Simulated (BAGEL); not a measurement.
**C5H12 (SMILES CCC(C)C) at 3 levels**

We compute a comparison of 3 runs (B3LYP/6-31G*, PBE0/6-31G*, RI-MP2/6-31G*) of C5H12. 

The calculation is run with BAGEL 1.2.2.

5 further runs of the same task are left out: 2 that didn't finish, 3 set aside as unsound or not needed.

### Step 1. The system as given

C5H12: 17 atoms, total charge 0, spin state singlet. As SMILES, `CCC(C)C`. The shape is that of a PBE0-D4/def2-TZVP optimisation. This is one conformer, not always the lowest.

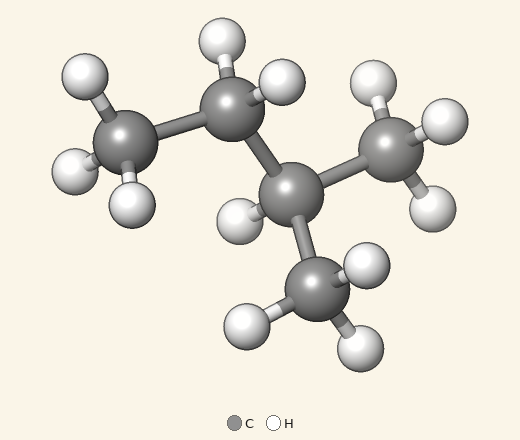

Viewed from a chosen angle; carbon grey, hydrogen white.

### Step 2. The energy at B3LYP/6-31G(d) (density fitting with cc-pvqz-jkfit, spherical functions) (run 1)

input.json reads:

```json
{ "bagel" : [

{
  "title" : "molecule",
  "basis" : "6-31gs.json",
  "df_basis" : "cc-pvqz-jkfit",
  "angstrom" : true,
  "geometry" : [
    { "atom" : "C", "xyz" : [      -0.078970,       1.483910,      -1.449300 ] },
    { "atom" : "C", "xyz" : [       0.675560,       0.400990,      -0.696860 ] },
    { "atom" : "C", "xyz" : [      -0.206110,      -0.545950,       0.114140 ] },
    { "atom" : "C", "xyz" : [       0.626540,      -1.678440,       0.696850 ] },
    { "atom" : "C", "xyz" : [      -0.967420,       0.177200,       1.216210 ] },
    { "atom" : "H", "xyz" : [      -0.591220,       2.171010,      -0.772220 ] },
    { "atom" : "H", "xyz" : [       0.598340,       2.079390,      -2.065760 ] },
    { "atom" : "H", "xyz" : [      -0.832860,       1.048740,      -2.112160 ] },
    { "atom" : "H", "xyz" : [       1.408780,       0.861500,      -0.022220 ] },
    { "atom" : "H", "xyz" : [       1.255840,      -0.193680,      -1.411440 ] },
    { "atom" : "H", "xyz" : [      -0.941410,      -0.984490,      -0.574800 ] },
    { "atom" : "H", "xyz" : [       0.004710,      -2.387810,       1.249010 ] },
    { "atom" : "H", "xyz" : [       1.378230,      -1.287480,       1.390400 ] },
    { "atom" : "H", "xyz" : [       1.153030,      -2.230450,      -0.086200 ] },
    { "atom" : "H", "xyz" : [      -1.631320,       0.948400,       0.820690 ] },
    { "atom" : "H", "xyz" : [      -0.271700,       0.658530,       1.911790 ] },
    { "atom" : "H", "xyz" : [      -1.580000,      -0.521370,       1.791880 ] }
  ]
},

{
  "title" : "ks",
  "xc_func" : "b3lyp"
},

{
  "title" : "print",
  "file" : "orbitals.molden",
  "orbitals" : true
}

]}
```

The basis set 6-31G* is read from a file made from the Basis Set Exchange's data (not shown).

Command:

```console
$ BAGEL_NUM_THREADS=1 BAGEL input.json > input.out
```

Log:

```text
* using 1 threads per process

  ===============================================================
  ===============================================================

  *** Geometry ***

  { "atom" : "C", "xyz" : [     -0.149232,      2.804183,     -2.738780 ] },
  { "atom" : "C", "xyz" : [      1.276623,      0.757761,     -1.316875 ] },
  { "atom" : "C", "xyz" : [     -0.389491,     -1.031696,      0.215693 ] },
[... 13 lines of this table left out ...]
  { "atom" : "H", "xyz" : [     -2.985767,     -0.985247,      3.386162 ] },

  Number of auxiliary basis functions:     1142

  Since a DF basis is specified, we compute 2- and 3-index integrals:
    o Being stored without compression. Storage requirement is 0.081 GB

  Number of basis functions:       94
  Number of electrons      :       42

    * METHOD: MOLECULE                             1.93

  *** Kohn-Sham DFT ***

    * Removing 35210 points whose weight is below 1.00e-10
    * Grid points: 218192

  === Nuclear Repulsion ===
   193.2092717824

       - DIIS with orbital gradients will be used.

  === KS iteration (b3lyp / 6-31gs.json) ===
      0       -153.50763477          0.16880692           0.95
      1       -161.13936043          0.11323477           0.93
      2       -147.95341044          0.21925506           0.93
[... 19 lines of this table left out ...]
     22       -197.76711510          0.00000000           0.96
    * SCF iteration converged.

    * Permanent dipole moment:
           (    0.007087,     0.004981,     0.023293) a.u.

    * METHOD: KS                                  23.88

    * METHOD: PRINT                                0.02

  ===============================================================
```

It took 26 s on 1 thread of Arm Neoverse V1, shared host; peak memory 0.91 GiB.

### Step 3. A single-point energy at PBE0/6-31G(d) (density fitting with cc-pvqz-jkfit, spherical functions) (run 2)

job.json reads:

```json
{ "bagel": [

{
  "title": "molecule",
  "basis": "6-31gs.json",
  "df_basis": "cc-pvqz-jkfit",
  "angstrom": "true",
  "geometry": [
    { "atom": "C", "xyz": [      -0.078970,       1.483910,      -1.449300 ] },
    { "atom": "C", "xyz": [       0.675560,       0.400990,      -0.696860 ] },
    { "atom": "C", "xyz": [      -0.206110,      -0.545950,       0.114140 ] },
    { "atom": "C", "xyz": [       0.626540,      -1.678440,       0.696850 ] },
    { "atom": "C", "xyz": [      -0.967420,       0.177200,       1.216210 ] },
    { "atom": "H", "xyz": [      -0.591220,       2.171010,      -0.772220 ] },
    { "atom": "H", "xyz": [       0.598340,       2.079390,      -2.065760 ] },
    { "atom": "H", "xyz": [      -0.832860,       1.048740,      -2.112160 ] },
    { "atom": "H", "xyz": [       1.408780,       0.861500,      -0.022220 ] },
    { "atom": "H", "xyz": [       1.255840,      -0.193680,      -1.411440 ] },
    { "atom": "H", "xyz": [      -0.941410,      -0.984490,      -0.574800 ] },
    { "atom": "H", "xyz": [       0.004710,      -2.387810,       1.249010 ] },
    { "atom": "H", "xyz": [       1.378230,      -1.287480,       1.390400 ] },
    { "atom": "H", "xyz": [       1.153030,      -2.230450,      -0.086200 ] },
    { "atom": "H", "xyz": [      -1.631320,       0.948400,       0.820690 ] },
    { "atom": "H", "xyz": [      -0.271700,       0.658530,       1.911790 ] },
    { "atom": "H", "xyz": [      -1.580000,      -0.521370,       1.791880 ] }
  ]
},

{ "title": "ks", "xc_func": "pbe0" },

{ "title": "print", "file": "orbitals.molden", "orbitals": "true" }

]}
```

The basis set 6-31G* is read from a file made from the Basis Set Exchange's data (not shown).

Command:

```console
$ BAGEL_NUM_THREADS=1 BAGEL job.json > job.out
```

Log:

```text
* using 1 threads per process

  ===============================================================
  ===============================================================

  *** Geometry ***

  { "atom" : "C", "xyz" : [     -0.149232,      2.804183,     -2.738780 ] },
  { "atom" : "C", "xyz" : [      1.276623,      0.757761,     -1.316875 ] },
  { "atom" : "C", "xyz" : [     -0.389491,     -1.031696,      0.215693 ] },
[... 13 lines of this table left out ...]
  { "atom" : "H", "xyz" : [     -2.985767,     -0.985247,      3.386162 ] },

  Number of auxiliary basis functions:     1142

  Since a DF basis is specified, we compute 2- and 3-index integrals:
    o Being stored without compression. Storage requirement is 0.081 GB

  Number of basis functions:       94
  Number of electrons      :       42

    * METHOD: MOLECULE                             1.94

  *** Kohn-Sham DFT ***

    * Removing 35210 points whose weight is below 1.00e-10
    * Grid points: 218192

  === Nuclear Repulsion ===
   193.2092717824

       - DIIS with orbital gradients will be used.

  === KS iteration (pbe0 / 6-31gs.json) ===
      0       -153.23861920          0.16842222           0.94
      1       -160.86579931          0.11175012           0.93
      2       -149.55409537          0.21319783           0.92
[... 18 lines of this table left out ...]
     21       -197.51248551          0.00000000           0.93
    * SCF iteration converged.

    * Permanent dipole moment:
           (    0.005553,     0.006889,     0.023627) a.u.

    * METHOD: KS                                  22.72

    * METHOD: PRINT                                0.02

  ===============================================================
```

Run time: 25 s. Hardware: 1 thread of Arm Neoverse V1, shared host; peak memory 0.91 GiB.

### Step 4. A single-point energy at RI-MP2/6-31G(d) (density fitting with cc-pvqz-jkfit, spherical functions) (run 3)

mp2.json reads:

```json
{ "bagel" : [

{
  "title" : "molecule",
  "basis" : "6-31gs.json",
  "df_basis" : "cc-pvqz-jkfit",
  "angstrom" : true,
  "geometry" : [
    { "atom" : "C", "xyz" : [      -0.078970,       1.483910,      -1.449300 ] },
    { "atom" : "C", "xyz" : [       0.675560,       0.400990,      -0.696860 ] },
    { "atom" : "C", "xyz" : [      -0.206110,      -0.545950,       0.114140 ] },
    { "atom" : "C", "xyz" : [       0.626540,      -1.678440,       0.696850 ] },
    { "atom" : "C", "xyz" : [      -0.967420,       0.177200,       1.216210 ] },
    { "atom" : "H", "xyz" : [      -0.591220,       2.171010,      -0.772220 ] },
    { "atom" : "H", "xyz" : [       0.598340,       2.079390,      -2.065760 ] },
    { "atom" : "H", "xyz" : [      -0.832860,       1.048740,      -2.112160 ] },
    { "atom" : "H", "xyz" : [       1.408780,       0.861500,      -0.022220 ] },
    { "atom" : "H", "xyz" : [       1.255840,      -0.193680,      -1.411440 ] },
    { "atom" : "H", "xyz" : [      -0.941410,      -0.984490,      -0.574800 ] },
    { "atom" : "H", "xyz" : [       0.004710,      -2.387810,       1.249010 ] },
    { "atom" : "H", "xyz" : [       1.378230,      -1.287480,       1.390400 ] },
    { "atom" : "H", "xyz" : [       1.153030,      -2.230450,      -0.086200 ] },
    { "atom" : "H", "xyz" : [      -1.631320,       0.948400,       0.820690 ] },
    { "atom" : "H", "xyz" : [      -0.271700,       0.658530,       1.911790 ] },
    { "atom" : "H", "xyz" : [      -1.580000,      -0.521370,       1.791880 ] }
  ]
},

{ "title" : "hf" },

{ "title" : "mp2", "ncore" : 5 }

]}
```

The basis set 6-31G* is read from a file made from the Basis Set Exchange's data (not shown).

Command:

```console
$ BAGEL_NUM_THREADS=1 BAGEL mp2.json > mp2.out
```

Log:

```text
* using 1 threads per process

  ===============================================================
  ===============================================================

  *** Geometry ***

  { "atom" : "C", "xyz" : [     -0.149232,      2.804183,     -2.738780 ] },
  { "atom" : "C", "xyz" : [      1.276623,      0.757761,     -1.316875 ] },
  { "atom" : "C", "xyz" : [     -0.389491,     -1.031696,      0.215693 ] },
[... 13 lines of this table left out ...]
  { "atom" : "H", "xyz" : [     -2.985767,     -0.985247,      3.386162 ] },

[... 23 lines left out ...]
    * SCF iteration converged.
[... 1 line left out ...]
    * Permanent dipole moment:
[... 2 lines left out ...]
    * METHOD: HF                                   3.80

  *** RHF ***

  === Nuclear Repulsion ===
   193.2092717824

      * DIIS with orbital gradients will be used.

  === RHF iteration (6-31gs.json) ===
      0       -196.33003290          0.00000000           0.27
    * SCF iteration converged.

    * Permanent dipole moment:
           (    0.007308,     0.008332,     0.025291) a.u.

  === DF-MP2 calculation ===

    * freezing 5 orbitals
    * 3-index integral transformation done
    * assembly done

      MP2 correlation energy:   -0.6566193019      0.22

      MP2 total energy:       -196.9866522029

    * METHOD: MP2                                  0.81

  ===============================================================
```

It took 6.9 s on 1 thread of Arm Neoverse V1, shared host; peak memory 0.28 GiB.

### Step 5. All runs side by side

```csv
run,level,frozen core orbitals,energy (Eh),dipole moment (D),HOMO energy (eV),LUMO energy (eV),wall time
1,"B3LYP/6-31G* (density fitting with cc-pvqz-jkfit, spherical functions)",–,-197.767115,0.06,-8.41,2.38,26 s
2,"PBE0/6-31G* (density fitting with cc-pvqz-jkfit, spherical functions)",–,-197.512486,0.06,-8.65,2.71,25 s
3,"RI-MP2/6-31G* (density fitting with cc-pvqz-jkfit, spherical functions)",5,-196.986652,–,–,–,6.9 s
```

### Step 6. Results

| quantity | value |
| --- | --- |
| run 3: total energy | -196.98665 Eh |
| run 3: correlation energy (5 core orbitals frozen) | -656.6 mEh |

What this shows: Totals of different functionals can't be ranked against each other. All runs together took 58 s, the longest 26 s.
